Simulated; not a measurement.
AlN: single-point calculation

System: AlN (P6₃mc, 4 atoms in the cell).
Method: DFT r2SCAN, scalar-relativistic, plane waves, PAW, no spin polarisation.

The structure was built on a prototype by a generator; it need not be a known phase. Figures and captions count atoms from 1; the log counts them from 0 in places.

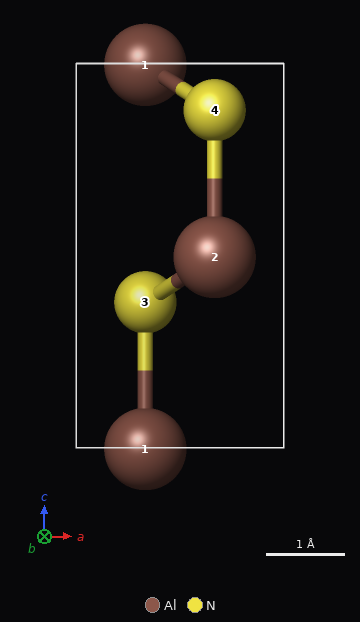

*The input geometry (ball-and-stick view of the cell of the calculation, along the b axis; atoms are numbered from 1 in the order of the input).*

Near neighbours in the crystal (not all of them lie inside the picture): Al has 4 N at 1.89 to 1.90 Å; N has 4 Al at 1.89 to 1.90 Å.

Input
```yaml
crystal:
  lattice:
    - [3.1138306911, 2.9e-09, 0.0]
    - [-1.556915348, 2.6966564801, 0.0]
    - [0.0, 0.0, 4.9835578883]
  atoms:
    - { symbol: Al, position: [0.3333333333, 0.6666666667, -0.0034967538] }
    - { symbol: Al, position: [0.6666666667, 0.3333333333, 0.4965032462] }
    - { symbol: "N", position: [0.3333333333, 0.6666666667, 0.3784967538] }
    - { symbol: "N", position: [0.6666666667, 0.3333333333, 0.8784967538] }
basis:
  ecutwfc: 500
kpoints:
  mp_grid: { grid: [9, 9, 6] }
  band_path:
    path:
      - [0.0, 0.0, 0.0]
      - [0.5, 0.0, 0.0]
      - [0.3333333333, 0.3333333333, 0.0]
      - [0.0, 0.0, 0.5]
      - [0.5, 0.0, 0.5]
      - [0.3333333333, 0.3333333333, 0.5]
    npoints: 1
hamiltonian:
  xc: r2scan
scf:
  occupations: { method: gaussian, width: 0.02 }
  n_extra_bands: 5
output:
  forces: true
  stress: true
  eigenvalues: true
  write_density: true
  write_potential: true
  elf: true
  volumetric_format: npy
```

Command:
```bash
dft run input.yaml --threads 2 --pin off --max-ram 5120MiB --backend cpu --events-out ev --progress --plain --runs-dir out
```

Log
```
scf.n_extra_bands = 5 over 8 filled bands (N_el = 16.0): the run solves 13 bands
Engine: dft, x86_64-unknown-linux-gnu
Pseudopotentials: kind: paw
Pseudopotential: Al, paw, valence charge 3, recommended cutoff 500 eV (meta_gga), Al.paw
Pseudopotential: N, paw, valence charge 5, recommended cutoff 500 eV (meta_gga), N.paw
Functional definition: r2SCAN
  parameter k0 = 0.174
  parameter k1 = 0.065
  parameter a1 = 4.9479
  exchange = r2scan_x(k0 = k0, k1 = k1, a1 = a1)
  correlation = r2scan_c
Crystal: 4 atoms, lattice volume = 41.847 Å³
Basis set: ecut = 500 eV, 1087 PW (Γ), exchange–correlation on 96×96×160 points (64 copies of the dense FFT grid, shifted against one another)
Bands: 13, of which v1, the nominal top of the filled ones, is band 8 counted from 1 (7 counted from 0)
Symmetry: 12 space group operations
Space group: P63mc (ITA 186), of the structure as read, at distance tolerance 3.5e-5 Å
k-points: 48 of 486 (time reversal used)
Non-local potential: Al, projectors of the file, l = 0: 2, l = 1: 2, l = 2: 1
Non-local potential: N, projectors of the file, l = 0: 2, l = 1: 2, l = 2: 1
PAW form: soft (Blöchl's): semilocal exchange-correlation on the pseudo side does not see the compensation charge
PAW frozen core: Al, regenerated for the run's functional (the file was generated under x = pbe(κ = 0.804, μ = 0.2195149727645171), c = pbe(β = 0.06672455060314922))
PAW frozen core: N, regenerated for the run's functional (the file was generated under x = pbe(κ = 0.804, μ = 0.2195149727645171), c = pbe(β = 0.06672455060314922))
PAW one-centre angular grid: Al, 302 points (default); XC on 160 Gauss nodes
PAW one-centre angular grid: N, 302 points (default); XC on 160 Gauss nodes
Initial density: superposition of atomic densities (neutral atoms: chi_scale 0, normalization atom), corrected by the library's trained network
Initial wavefunctions: pseudopotential atomic-orbital guess
Functional: x = r2scan, c = r2scan; τ floored in thin density (d = 2e-4 eV/Å³)
SCF iter   1: F=—  HF=-1856.828431 eV  |F-HF|=—  |Δ(HF+E_count)|=         —  Δρ=6.55e-3  dr2=1.77e-2  dr2_τ=3.09e-1  ethr=1.77e-3  ⟨swp⟩=6.3  Hψ=4242  notcnv=0
preconditioner: auto → none  [insulator: Δε(μ)=4.722 eV  Ē_g=14.879 eV  σ=0.020 eV  W_gap=1.00  n_scr=2 (ndim 8)  ℏωp=23.0 eV  f_vac=0.000  D(μ)=0.00/eV (n_scr^D=0)  ε∞_Penn≈3.4]
SCF iter   2: F=—  HF=-1856.969795 eV  |F-HF|=—  |Δ(HF+E_count)|=   1.41e-1  Δρ=4.50e-3  dr2=3.83e-3  dr2_τ=2.95e-4  ethr=1.11e-4  ⟨swp⟩=3.0  Hψ=1752  notcnv=0  defer=48
SCF iter   3: F=—  HF=-1856.969466 eV  |F-HF|=—  |Δ(HF+E_count)|=   3.29e-4  Δρ=6.84e-4  dr2=1.46e-4  dr2_τ=6.11e-5  ethr=2.39e-5  ⟨swp⟩=2.0  Hψ=768  notcnv=0  defer=48
SCF iter   4: F=—  HF=-1856.969452 eV  |F-HF|=—  |Δ(HF+E_count)|=   1.39e-5  Δρ=1.93e-4  dr2=1.64e-5  dr2_τ=9.59e-7  ethr=9.11e-7  ⟨swp⟩=2.1  Hψ=900  notcnv=0  defer=48
SCF iter   5: F=—  HF=-1856.969449 eV  |F-HF|=—  |Δ(HF+E_count)|=   3.74e-6  Δρ=4.43e-5  dr2=9.64e-7  dr2_τ=1.03e-7  ethr=1.03e-7  ⟨swp⟩=2.0  Hψ=936  notcnv=0  defer=48
SCF iter   6: F=—  HF=-1856.969449 eV  |F-HF|=—  |Δ(HF+E_count)|=   3.59e-8  Δρ=2.07e-5  dr2=2.13e-7  dr2_τ=4.11e-9  ethr=6.25e-10  ⟨swp⟩=12.1  Hψ=4866  notcnv=0
SCF iter   7: F=-1856.969449 eV  HF=-1856.969449 eV  |F-HF|=9.14e-9  |Δ(HF+E_count)|=   1.97e-8  Δρ=5.90e-6  dr2=1.72e-8  dr2_τ=4.02e-10  ethr=6.25e-10  ⟨swp⟩=7.0  Hψ=2982  notcnv=0
SCF 1 converged in 7 iterations: F = -1856.969449 eV  dr2 = 1.72e-8
  greatest PAW one-centre occupation: 0.794 electrons in one spin orbital (limit 2), on the N atom at site 3 (counted from 0), in its partial waves of l = 0
NSCF: frozen V_eff on 6 k-points
SCF converged after 7 iterations
Free energy (F): -1856.969449 eV
Harris-Foulkes:  -1856.969449 eV  (|F-HF|=9.14e-9)
Internal energy: -1856.969449 eV  (E = F + TS)
E sigma→0 (E₀):  -1856.969449 eV
Fermi energy:    9.290004 eV
--- Per-component energies (eV) ---
  E_band       = 22.390848
  E_kinetic    = 320.858223
  E_local      = -449.718650  (includes V_loc(G=0)·N_el)
  E_nonlocal   = 108.407038
  E_hartree    = 157.651981
  E_xc         = -197.671249
  E_vxc        = -238.288775  (∫ρ·V_xc dr)
  E_paw        = -1204.853969  (= ΣΔE_a)
  E_vpaw       = -46.968245  (= ΣTr[D̂ρ^β])
  E_aug_tail   = 0.000039  (compensation charges beyond the density's cutoff)
  E_vtau       = 12.800200  (kinetic-family band-sum trace: ∫τ·v_τ [+ j·A + Jᵃ·Aᵃ] dr)
  E_ewald      = -591.463517
  E_core_change = -0.179345  (= ΣΔE_core)
  E_smearing   = -0.000000  (= −TS)
  E_closure    = 0.000000  (closes the sum)
  Σ components = -1856.969449   (vs F -1856.969449, Δ=0.00e0)
--- Forces (eV/Å), atoms counted from 1 ---
  atom   1  Al     0.00000000     0.00000000     0.01226750
  atom   2  Al    -0.00000000    -0.00000000     0.01226750
  atom   3  N      0.00000000    -0.00000000    -0.01220348
  atom   4  N     -0.00000000     0.00000000    -0.01220348
  max |Σ_I F_I| component: 1.28e-4 eV/Å
--- Stress (GPa, compression-positive) ---
       -1.301745      -0.000000      -0.000000
       -0.000000      -1.301745       0.000000
       -0.000000       0.000000      -0.944801
  P = ⅓ Tr σ = -1.1828 GPa (-11.828 kbar)
--- Band table (eV; the first three rows and the last of 48) ---
  k-point 0: bands = ["-9.0785", "-6.9761", "0.8319", "5.9788", "5.9788", "6.6438", "6.6438", "6.8805", "11.6995", "14.3344", "18.4334", "18.8674", "18.8674"]
  k-point 1: bands = ["-8.9721", "-7.1730", "1.1989", "6.0210", "6.0210", "6.2825", "6.5968", "6.5968", "12.1945", "14.3940", "18.2493", "18.8283", "18.8283"]
  k-point 2: bands = ["-8.6647", "-7.6486", "2.1736", "4.9761", "6.1379", "6.1379", "6.4703", "6.4703", "13.1808", "14.4244", "17.9629", "18.8718", "18.8718"]
  k-point 47: bands = ["-6.5947", "-6.5947", "2.0128", "2.0128", "2.9687", "2.9687", "6.0647", "6.0647", "15.0074", "15.0074", "15.4821", "15.4821", "19.8765"]
```

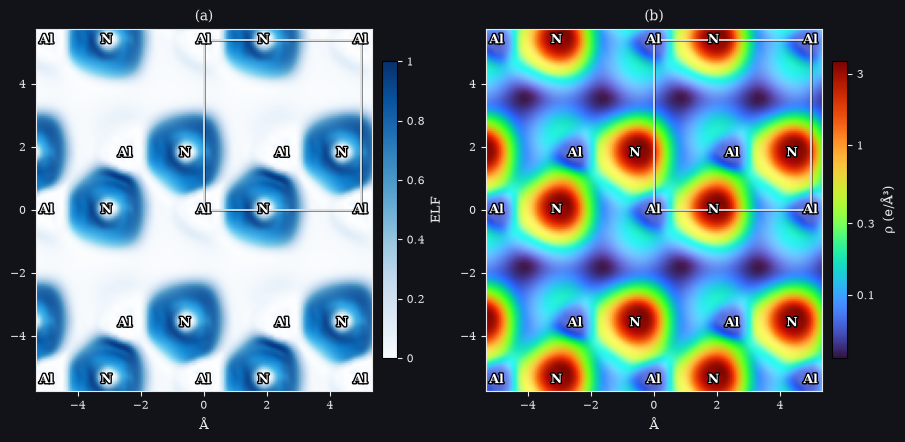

*(a) electron localisation function; (b) valence charge density (pseudo) on the (110) plane of the conventional cell.*

Al–N (1.89 Å): ρ at the midpoint is about 0.69 e/Å³; the ELF is about 0.85 at the midpoint. Away from the nuclei the density in this plane falls to 0.04 e/Å³ at its lowest. In a PAW calculation such maps are meaningful between the atoms, not at the nuclei.

Summary

| quantity | value |
| --- | --- |
| outcome | converged |
| space group (tolerance 0.01 Å) | P6₃mc (186) |
| electrons treated | 16 |
| free energy | −1856.9694 eV |
| Fermi energy | 9.290 eV |
| gap on the k-point mesh | 4.82 eV |
| gap on the band path | 4.82 eV |
| pressure | −1.18 GPa |
| largest force (length of the vector) | 0.012 eV/Å |
| hardware | 2 threads of Intel Xeon @ 2.90GHz (Ice Lake), 64 GiB of memory available, shared host |
| wall time | 3.2 s (CPU time 5.8 s) |
| peak memory | 0.48 GiB |
